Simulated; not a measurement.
**A two-dimensional sheet of Zr₂S₂N of the M2XT2-fcc type: a line through a two-coordinate scan**

How does the energy of a two-dimensional sheet of Zr₂S₂N of the M2XT2-fcc type (5 atoms in the cell) vary with lattice constant a of the sheet (both vectors scaled alike), at thickness: height of S4 above S5, all heights scaled alike = 5.972 Å?

Method: DFT PBE+D3(BJ), scalar-relativistic, plane waves, PAW.

19 further runs of the same task are left out: 1 that didn't finish, 18 set aside as unsound or not needed.

## 1. The starting structure

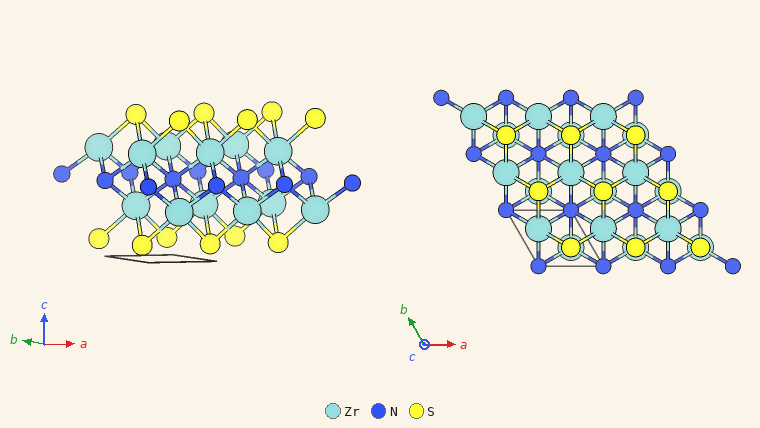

Start, viewed from the side (left, normal up) and from above (right); zirconium light teal, nitrogen blue, sulfur yellow; 3×3 surface cells (two deep in side views), with atoms on the cell's edges repeated; the outline under the slab is one cell, and the vacuum is left out.

Coordinates:

```
CELL_PARAMETERS angstrom
3.23800 0.00000 0.00000
-1.61900 2.80419 0.00000
0.00000 0.00000 36.58733
ATOMIC_POSITIONS crystal
Zr 0.33333 0.66667 0.50132
Zr 0.66667 0.33333 0.42796
N 0.00000 0.00000 0.46464
S 0.66667 0.33333 0.54625
S 0.33333 0.66667 0.38303
```

This is the geometry of the first run shown, built on a cell relaxed beforehand with the same method.

## 2. Plan of the line

Atoms count from 1 in the order of the input.

The lattice constant and the thickness of a sheet are varied, nothing relaxed.

- lattice constant a of the sheet (both vectors scaled alike): 7 values from 3.238 to 3.579 Å
- thickness: height of S4 above S5, all heights scaled alike: 7 values from 5.352 to 6.096 Å

Nothing else is relaxed. Points are written as (first, second).

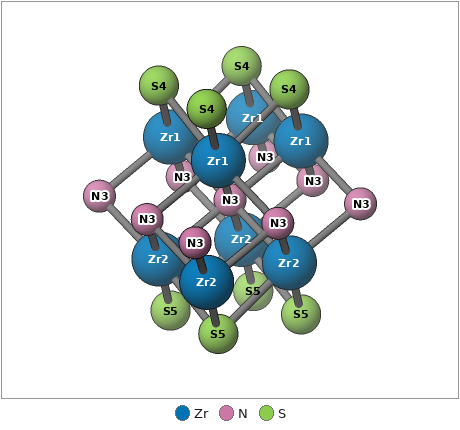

The geometry at (3.238 Å, 5.972 Å).

## 3. Point (3.238 Å, 5.972 Å)

The sheet is isolated along c: the input cuts the Coulomb interaction between periodic copies.

Input file input.yaml:

```yaml
crystal:
  lattice:
    - [3.238, 0.0, 0.0]
    - [-1.619, 2.8041902575, 0.0]
    - [0.0, 0.0, 36.587328396]
  atoms:
    - { symbol: Zr, position: [0.3333333333, 0.6666666667, 0.5013195878] }
    - { symbol: Zr, position: [0.6666666667, 0.3333333333, 0.4279638962] }
    - { symbol: "N", position: [0.0, 0.0, 0.464641742] }
    - { symbol: S, position: [0.6666666667, 0.3333333333, 0.5462546974] }
    - { symbol: S, position: [0.3333333333, 0.6666666667, 0.3830287866] }
  periodic: [true, true, false]
basis:
  ecutwfc: 420
kpoints:
  mp_grid: { grid: [12, 12, 1] }
hamiltonian:
  xc: pbe
  dispersion: d3bj
scf:
  occupations: { method: gaussian, width: 0.1 }
output:
  forces: true
  stress: true
  eigenvalues: true
```

The run is started by

```bash
> dft run input.yaml --threads 1 --pin off --max-ram 3072MiB --backend cpu --events-out ev --progress --plain --runs-dir out
```

Output (excerpt; [...] marks lines left out):

```text
Warning: RAYON_NUM_THREADS=1 ignored (pool sized by the plan → 1); use --threads N
[...]
Pseudopotentials: kind: paw
Pseudopotential: Zr, paw, valence charge 12, recommended cutoff 420 eV (normal), Zr.paw
Pseudopotential: N, paw, valence charge 5, recommended cutoff 420 eV (normal), N.paw
Pseudopotential: S, paw, valence charge 6, recommended cutoff 420 eV (normal), S.paw
Functional definition: PBE
[...]
Crystal: 5 atoms, lattice volume = 332.212 Å³
Basis set: ecut = 420 eV, 6615 PW (Γ), exchange–correlation on 48×48×500 points (8 copies of the dense FFT grid, shifted against one another)
Bands: 26, of which v1, the nominal top of the filled ones, is band 21 counted from 1 (20 counted from 0)
Symmetry: 12 space group operations
Space group: P-3m1 (ITA 164), of the structure as read, at distance tolerance 6.9e-5 Å
k-points: 19 of 144
[...]
SCF iter   1: F=—  HF=-10564.712694 eV  |F-HF|=—  |Δ(HF+E_count)|=         —  Δρ=2.10e-3  dr2=4.65e-2  ethr=1.77e-3  ⟨swp⟩=12.2  Hψ=3819  notcnv=0
[...]
SCF iter   6: F=-10564.707242 eV  HF=-10564.707242 eV  |F-HF|=2.04e-7  |Δ(HF+E_count)|=   1.75e-6  Δρ=5.78e-6  dr2=9.68e-8  ethr=2.44e-10  ⟨swp⟩=15.5  Hψ=4036  notcnv=0
[...]
SCF converged after 6 iterations
Free energy (F): -10564.707242 eV
[...]
E sigma→0 (E₀):  -10564.702367 eV
Entropy (-TS):   -0.009751 eV (-1.950 meV/atom)
Fermi energy:    -5.682735 eV
[...]
--- Forces (eV/Å), atoms counted from 1 ---
  atom   1  Zr    -0.00000000     0.00000000    -0.45385383
  atom   2  Zr     0.00000000    -0.00000000     0.45385383
  atom   3  N      0.00000000    -0.00000000     0.00000000
  atom   4  S      0.00000000    -0.00000000     0.06259668
  atom   5  S     -0.00000000     0.00000000    -0.06259668
[...]
--- 2D stress c σ (N/m, compression-positive) ---
       14.313995       0.000000       0.000000
        0.000000      14.313995       0.000000
        0.000000       0.000000       0.000000
  P = ½ c Tr σ = 14.3140 N/m
--- Band table (eV; the first three rows and the last of 19) ---
  k-point 0: bands = ["-54.6193", "-54.5539", "-33.1289", "-32.5640", "-32.3717", "-32.3717", "-32.3298", "-32.3298", "-20.8344", "-18.7062", "-18.3888", "-11.9438", "-10.0603", "-10.0603", "-9.5671", "-7.9296", "-7.0027", "-7.0027", "-5.8620", "-5.8620", "-5.2560", "-4.7282", "-4.7282", [...]
[...]
```

Run time: 12 s. Hardware: 1 thread of Arm Neoverse V1, shared host; peak memory 0.55 GiB.

This gives work function 5.68 eV.

## 4. Grid point (3.295 Å, 5.972 Å)

input.yaml, as its differences from that of step 3:

```diff
@@ -2,4 +2,4 @@
   lattice:
-    - [3.238, 0.0, 0.0]
-    - [-1.619, 2.8041902575, 0.0]
+    - [3.295, 0.0, 0.0]
+    - [-1.6475, 2.8535537055, 0.0]
     - [0.0, 0.0, 36.587328396]
```

The run is started by

```bash
> dft run input.yaml --threads 1 --pin off --max-ram 3072MiB --backend cpu --events-out ev --progress --plain --runs-dir out
```

Output (excerpt; [...] marks lines left out):

```text
Warning: RAYON_NUM_THREADS=1 ignored (pool sized by the plan → 1); use --threads N
[...]
Pseudopotentials: kind: paw
Pseudopotential: Zr, paw, valence charge 12, recommended cutoff 420 eV (normal), Zr.paw
Pseudopotential: N, paw, valence charge 5, recommended cutoff 420 eV (normal), N.paw
Pseudopotential: S, paw, valence charge 6, recommended cutoff 420 eV (normal), S.paw
Functional definition: PBE
[...]
Crystal: 5 atoms, lattice volume = 344.011 Å³
Basis set: ecut = 420 eV, 6831 PW (Γ), exchange–correlation on 48×48×500 points (8 copies of the dense FFT grid, shifted against one another)
Bands: 26, of which v1, the nominal top of the filled ones, is band 21 counted from 1 (20 counted from 0)
Symmetry: 12 space group operations
Space group: P-3m1 (ITA 164), of the structure as read, at distance tolerance 7.0e-5 Å
k-points: 19 of 144
[...]
SCF iter   1: F=—  HF=-10564.929364 eV  |F-HF|=—  |Δ(HF+E_count)|=         —  Δρ=2.02e-3  dr2=2.77e-2  ethr=1.77e-3  ⟨swp⟩=11.9  Hψ=3801  notcnv=0
[...]
SCF iter   6: F=-10564.926867 eV  HF=-10564.926867 eV  |F-HF|=1.77e-7  |Δ(HF+E_count)|=   2.02e-6  Δρ=5.29e-6  dr2=9.44e-8  ethr=2.44e-10  ⟨swp⟩=17.3  Hψ=3787  notcnv=0
[...]
SCF converged after 6 iterations
Free energy (F): -10564.926867 eV
[...]
E sigma→0 (E₀):  -10564.921875 eV
Entropy (-TS):   -0.009984 eV (-1.997 meV/atom)
Fermi energy:    -5.714928 eV
[...]
--- Forces (eV/Å), atoms counted from 1 ---
  atom   1  Zr    -0.00000000     0.00000000    -0.30965119
  atom   2  Zr     0.00000000    -0.00000000     0.30965119
  atom   3  N      0.00000000    -0.00000000     0.00000000
  atom   4  S     -0.00000000    -0.00000000    -0.30790854
  atom   5  S      0.00000000     0.00000000     0.30790854
[...]
--- 2D stress c σ (N/m, compression-positive) ---
        7.683514       0.000000       0.000000
        0.000000       7.683514       0.000000
        0.000000       0.000000       0.000000
  P = ½ c Tr σ = 7.6835 N/m
--- Band table (eV; the first three rows and the last of 19) ---
[... band rows left out ...]
[...]
```

Run time: 12 s. Hardware: 1 thread of Arm Neoverse V1, shared host; peak memory 0.56 GiB.

Read from this run: work function 5.71 eV.

## 5. Point (3.352 Å, 5.972 Å)

input.yaml, as its differences from that of step 4:

```diff
@@ -2,4 +2,4 @@
   lattice:
-    - [3.295, 0.0, 0.0]
-    - [-1.6475, 2.8535537055, 0.0]
+    - [3.352, 0.0, 0.0]
+    - [-1.676, 2.9029171535, 0.0]
     - [0.0, 0.0, 36.587328396]
```

The run is started by

```bash
> dft run input.yaml --threads 1 --pin off --max-ram 3072MiB --backend cpu --events-out ev --progress --plain --runs-dir out
```

Output (excerpt; [...] marks lines left out):

```text
[...]
SCF converged after 7 iterations
Free energy (F): -10565.023889 eV
[...]
E sigma→0 (E₀):  -10565.018735 eV
Entropy (-TS):   -0.010309 eV (-2.062 meV/atom)
Fermi energy:    -5.748840 eV
[...]
--- Forces (eV/Å), atoms counted from 1 ---
  atom   1  Zr    -0.00000000     0.00000000    -0.17539120
  atom   2  Zr     0.00000000    -0.00000000     0.17539120
  atom   3  N      0.00000000     0.00000000     0.00000000
  atom   4  S     -0.00000000    -0.00000000    -0.63664613
  atom   5  S      0.00000000     0.00000000     0.63664613
[...]
--- 2D stress c σ (N/m, compression-positive) ---
        1.947526      -0.000000       0.000000
        0.000000       1.947526       0.000000
        0.000000       0.000000       0.000000
  P = ½ c Tr σ = 1.9475 N/m
--- Band table (eV; the first three rows and the last of 19) ---
  k-point 0: bands = ["-54.9491", "-54.8951", "-33.3092", "-32.8501", "-32.7640", "-32.7640", "-32.7216", "-32.7216", "-20.6788", "-18.5499", "-18.2949", "-11.7048", "-10.0412", "-10.0412", "-9.4223", "-7.8163", "-7.2214", "-7.2214", "-6.1664", "-6.1664", "-5.1355", "-5.0148", "-5.0148", [...]
[...]
```

It took 13 s on 1 thread of Arm Neoverse V1, shared host; peak memory 0.56 GiB.

This gives work function 5.75 eV.

## 6. The run at (3.465 Å, 5.972 Å)

input.yaml, as its differences from that of step 5:

```diff
@@ -2,4 +2,4 @@
   lattice:
-    - [3.352, 0.0, 0.0]
-    - [-1.676, 2.9029171535, 0.0]
+    - [3.465, 0.0, 0.0]
+    - [-1.7325, 3.0007780241, 0.0]
     - [0.0, 0.0, 36.587328396]
```

The run is started by

```bash
> dft run input.yaml --threads 1 --pin off --max-ram 3072MiB --backend cpu --events-out ev --progress --plain --runs-dir out
```

Output (excerpt; [...] marks lines left out):

```text
[...]
SCF converged after 6 iterations
Free energy (F): -10564.904936 eV
[...]
E sigma→0 (E₀):  -10564.899419 eV
Entropy (-TS):   -0.011033 eV (-2.207 meV/atom)
Fermi energy:    -5.816969 eV
[...]
--- Forces (eV/Å), atoms counted from 1 ---
  atom   1  Zr     0.00000000     0.00000000     0.06463511
  atom   2  Zr     0.00000000    -0.00000000    -0.06463511
  atom   3  N      0.00000000     0.00000000     0.00000000
  atom   4  S     -0.00000000    -0.00000000    -1.18293636
  atom   5  S      0.00000000     0.00000000     1.18293636
[...]
--- 2D stress c σ (N/m, compression-positive) ---
       -7.145532      -0.000000       0.000000
        0.000000      -7.145532       0.000000
        0.000000       0.000000       0.000000
  P = ½ c Tr σ = -7.1455 N/m
--- Band table (eV; the first three rows and the last of 19) ---
  k-point 0: bands = ["-55.2682", "-55.2233", "-33.5115", "-33.1369", "-33.1174", "-33.1174", "-33.0752", "-33.0752", "-20.5025", "-18.4098", "-18.2005", "-11.4516", "-9.9920", "-9.9920", "-9.2820", "-7.7046", "-7.4011", "-7.4011", "-6.4159", "-6.4159", "-5.2629", "-5.2629", "-5.0931", [...]
[...]
```

Wall time 13 s (1 thread of Arm Neoverse V1, shared host); peak memory 0.57 GiB.

From the log: work function 5.82 eV.

## 7. Grid point (3.522 Å, 5.972 Å)

input.yaml, as its differences from that of step 6:

```diff
@@ -2,4 +2,4 @@
   lattice:
-    - [3.465, 0.0, 0.0]
-    - [-1.7325, 3.0007780241, 0.0]
+    - [3.522, 0.0, 0.0]
+    - [-1.761, 3.0501414721, 0.0]
     - [0.0, 0.0, 36.587328396]
```

The run is started by

```bash
> dft run input.yaml --threads 1 --pin off --max-ram 3072MiB --backend cpu --events-out ev --progress --plain --runs-dir out
```

Output (excerpt; [...] marks lines left out):

```text
Warning: RAYON_NUM_THREADS=1 ignored (pool sized by the plan → 1); use --threads N
[...]
Pseudopotentials: kind: paw
Pseudopotential: Zr, paw, valence charge 12, recommended cutoff 420 eV (normal), Zr.paw
Pseudopotential: N, paw, valence charge 5, recommended cutoff 420 eV (normal), N.paw
Pseudopotential: S, paw, valence charge 6, recommended cutoff 420 eV (normal), S.paw
Functional definition: PBE
[...]
Crystal: 5 atoms, lattice volume = 393.043 Å³
Basis set: ecut = 420 eV, 7617 PW (Γ), exchange–correlation on 48×48×500 points (8 copies of the dense FFT grid, shifted against one another)
Bands: 26, of which v1, the nominal top of the filled ones, is band 21 counted from 1 (20 counted from 0)
Symmetry: 12 space group operations
Space group: P-3m1 (ITA 164), of the structure as read, at distance tolerance 7.3e-5 Å
k-points: 19 of 144
[...]
SCF iter   1: F=—  HF=-10564.715422 eV  |F-HF|=—  |Δ(HF+E_count)|=         —  Δρ=2.45e-3  dr2=4.54e-2  ethr=1.77e-3  ⟨swp⟩=10.2  Hψ=3462  notcnv=0
[...]
SCF iter   6: F=-10564.711130 eV  HF=-10564.711129 eV  |F-HF|=1.48e-7  |Δ(HF+E_count)|=   1.67e-6  Δρ=4.21e-6  dr2=5.54e-8  ethr=2.44e-10  ⟨swp⟩=16.6  Hψ=3517  notcnv=0
[...]
SCF converged after 6 iterations
Free energy (F): -10564.711130 eV
[...]
E sigma→0 (E₀):  -10564.705435 eV
Entropy (-TS):   -0.011389 eV (-2.278 meV/atom)
Fermi energy:    -5.850783 eV
[...]
--- Forces (eV/Å), atoms counted from 1 ---
  atom   1  Zr     0.00000000     0.00000000     0.17295891
  atom   2  Zr    -0.00000000    -0.00000000    -0.17295891
  atom   3  N      0.00000000    -0.00000000     0.00000000
  atom   4  S     -0.00000000    -0.00000000    -1.41254310
  atom   5  S      0.00000000     0.00000000     1.41254310
[...]
--- 2D stress c σ (N/m, compression-positive) ---
      -10.752046       0.000000       0.000000
        0.000000     -10.752046       0.000000
        0.000000       0.000000       0.000000
  P = ½ c Tr σ = -10.7520 N/m
--- Band table (eV; the first three rows and the last of 19) ---
[... band rows left out ...]
[...]
```

Wall time 13 s (1 thread of Arm Neoverse V1, shared host); peak memory 0.58 GiB.

Read from this run: work function 5.85 eV.

## 8. The run at (3.579 Å, 5.972 Å)

input.yaml, as its differences from that of step 7:

```diff
@@ -2,4 +2,4 @@
   lattice:
-    - [3.522, 0.0, 0.0]
-    - [-1.761, 3.0501414721, 0.0]
+    - [3.579, 0.0, 0.0]
+    - [-1.7895, 3.0995049202, 0.0]
     - [0.0, 0.0, 36.587328396]
```

The run is started by

```bash
> dft run input.yaml --threads 1 --pin off --max-ram 3072MiB --backend cpu --events-out ev --progress --plain --runs-dir out
```

Output (excerpt; [...] marks lines left out):

```text
Warning: RAYON_NUM_THREADS=1 ignored (pool sized by the plan → 1); use --threads N
[...]
Pseudopotentials: kind: paw
Pseudopotential: Zr, paw, valence charge 12, recommended cutoff 420 eV (normal), Zr.paw
Pseudopotential: N, paw, valence charge 5, recommended cutoff 420 eV (normal), N.paw
Pseudopotential: S, paw, valence charge 6, recommended cutoff 420 eV (normal), S.paw
Functional definition: PBE
[...]
Crystal: 5 atoms, lattice volume = 405.868 Å³
Basis set: ecut = 420 eV, 7785 PW (Γ), exchange–correlation on 48×48×500 points (8 copies of the dense FFT grid, shifted against one another)
Bands: 26, of which v1, the nominal top of the filled ones, is band 21 counted from 1 (20 counted from 0)
Symmetry: 12 space group operations
Space group: P-3m1 (ITA 164), of the structure as read, at distance tolerance 7.4e-5 Å
k-points: 19 of 144
[...]
SCF iter   1: F=—  HF=-10564.447040 eV  |F-HF|=—  |Δ(HF+E_count)|=         —  Δρ=2.55e-3  dr2=5.38e-2  ethr=1.77e-3  ⟨swp⟩=10.1  Hψ=3375  notcnv=0
[...]
SCF iter   6: F=-10564.441469 eV  HF=-10564.441469 eV  |F-HF|=1.56e-7  |Δ(HF+E_count)|=   2.81e-6  Δρ=4.63e-6  dr2=7.89e-8  ethr=2.44e-10  ⟨swp⟩=16.5  Hψ=3558  notcnv=0
[...]
SCF converged after 6 iterations
Free energy (F): -10564.441469 eV
[...]
E sigma→0 (E₀):  -10564.435616 eV
Entropy (-TS):   -0.011706 eV (-2.341 meV/atom)
Fermi energy:    -5.883578 eV
[...]
--- Forces (eV/Å), atoms counted from 1 ---
  atom   1  Zr     0.00000000     0.00000000     0.27264726
  atom   2  Zr    -0.00000000    -0.00000000    -0.27264726
  atom   3  N     -0.00000000    -0.00000000     0.00000000
  atom   4  S     -0.00000000    -0.00000000    -1.61519345
  atom   5  S      0.00000000     0.00000000     1.61519345
[...]
--- 2D stress c σ (N/m, compression-positive) ---
      -13.801763      -0.000000      -0.000000
        0.000000     -13.801763       0.000000
        0.000000       0.000000       0.000000
  P = ½ c Tr σ = -13.8018 N/m
--- Band table (eV; the first three rows and the last of 19) ---
[... band rows left out ...]
[...]
```

Run time: 13 s. Hardware: 1 thread of Arm Neoverse V1, shared host; peak memory 0.58 GiB.

Read from this run: work function 5.88 eV.

## 9. Results

| lattice constant a of the sheet (both vectors scaled alike) (Å) | step | energy (meV/atom) | slope (meV/atom per Å) | work function of the top face (eV) |
| --- | --- | --- | --- | --- |
| 3.238 | 3 | 63 | −1002 | 5.68 |
| 3.295 | 4 | 19 | −547 | 5.71 |
| 3.352 | 5 | 0 | −141 | 5.75 |
| 3.409 | – | 2.5 | 220 | 5.78 |
| 3.465 | 6 | 24 | 535 | 5.82 |
| 3.522 | 7 | 63 | 819 | 5.85 |
| 3.579 | 8 | 116 | 1068 | 5.88 |

Energies count from the lowest point of the line. Rows without a step come from runs not printed here or follow by symmetry. Slopes come from the forces (and the stress, where the cell changes), not from differences of energies.

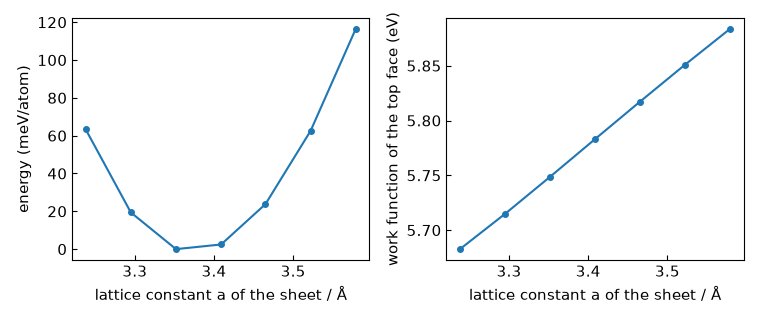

Energy and work function of the top face along the line.

In words: Along the line the energy is lowest at 3.352 Å. A fit to energies and slopes at the lowest point and its two neighbours puts the minimum at 3.3734 Å, with a curvature of about 6400 meV/atom per Å². The highest point computed, at 3.579 Å, lies 116 meV/atom above the lowest. This is one cut through a surface in two coordinates; the map's lowest point lies off it. The final runs have no spin polarisation, so no magnetic state was tried and one may lie lower.
